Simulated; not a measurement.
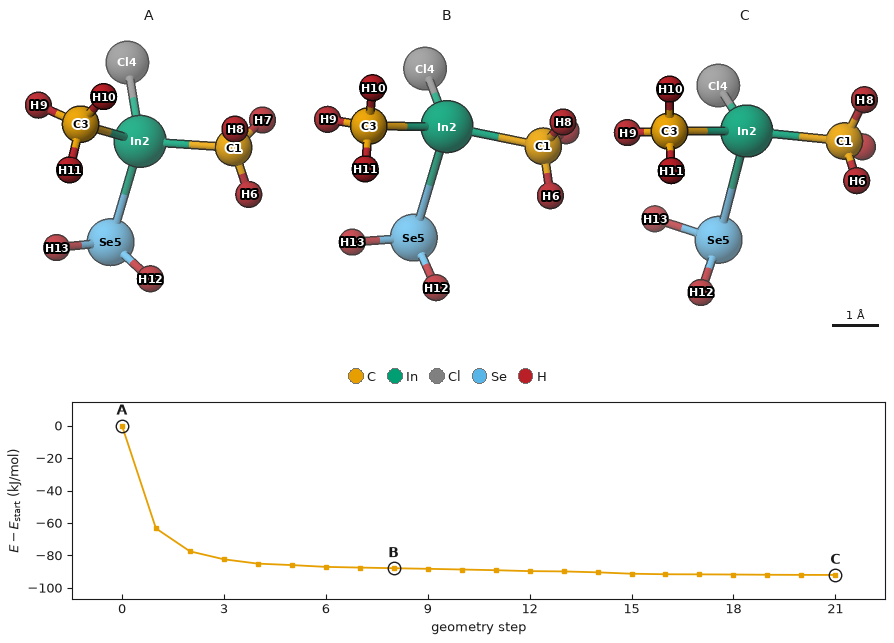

Frames of a relaxation of C2H8ClInSe (coarse preliminary run), marked on the history of the run. Style: ball-and-stick. Shown at a tilt.

The start comes from a force field.

Level of theory: RKS PBE-D4/def2-SVP.

Input file:
```yaml
crystal:
  periodic: [false, false, false]
  atoms:
    - {symbol: C, position_ang: [-1.419900, -1.091700, 0.943300]}
    - {symbol: In, position_ang: [-0.458200, 0.451500, -0.300700]}
    - {symbol: C, position_ang: [1.098100, -0.511000, -1.474800]}
    - {symbol: Cl, position_ang: [-1.948900, 1.475800, -1.783100]}
    - {symbol: Se, position_ang: [0.589000, 2.252600, 1.214600]}
    - {symbol: H, position_ang: [-1.150800, -0.915900, 1.986800]}
    - {symbol: H, position_ang: [-2.539200, -0.903100, 0.860500]}
    - {symbol: H, position_ang: [-1.160900, -2.043900, 0.564900]}
    - {symbol: H, position_ang: [1.342400, 0.103200, -2.329300]}
    - {symbol: H, position_ang: [0.806800, -1.530400, -1.729400]}
    - {symbol: H, position_ang: [2.039900, -0.579300, -0.822400]}
    - {symbol: H, position_ang: [0.909100, 1.202000, 2.313400]}
    - {symbol: H, position_ang: [1.913000, 2.055500, 0.570900]}
basis:
  gaussian: {orbitals: def2-SVP}
hamiltonian: {xc: pbe, dispersion: d4}
relax: {f_tol: 0.03, max_steps: 200}
```

Launched with:
```bash
dft run in.yaml --threads 4 --pin off --events-out ev --progress --plain --max-ram 11315MiB
```

Question: What happens along the run?

Answer: The largest move after the best rigid fit is that of H8, 1.14 Å. Largest moves by element: H 1.14 Å, In 0.67 Å, Cl 0.52 Å, C 0.36 Å, Se 0.27 Å. Near-neighbour distances that change, for instance: In2–Se5 2.576 → 3.002 Å, In2–Cl4 2.339 → 2.445 Å, Se5–H12 1.554 → 1.493 Å, C1–H8 1.057 → 1.108 Å. Bond angles that change, for instance: Cl4–In2–Se5 109.0° → 77.4°, C1–In2–C3 107.9° → 138.2°, In2–Se5–H12 91.5° → 110.8°. Among other motions, groups turn about In2–Se5 by about 50°. The energy falls by 92.0 kJ/mol in 21 geometry steps. Largest force component: 2.7 eV/Å at the start, 0.018 eV/Å at the end. The forces were under the threshold at step 19 (counted from 0), but the run went on from there. Cost: 49 s on 4 threads of Arm Neoverse V1, with other jobs on the host. From step 0 to 8: H8 moves most (0.71 Å), energy −87.9 kJ/mol. From step 8 to 21: H13 moves most (0.87 Å), energy −4.15 kJ/mol.
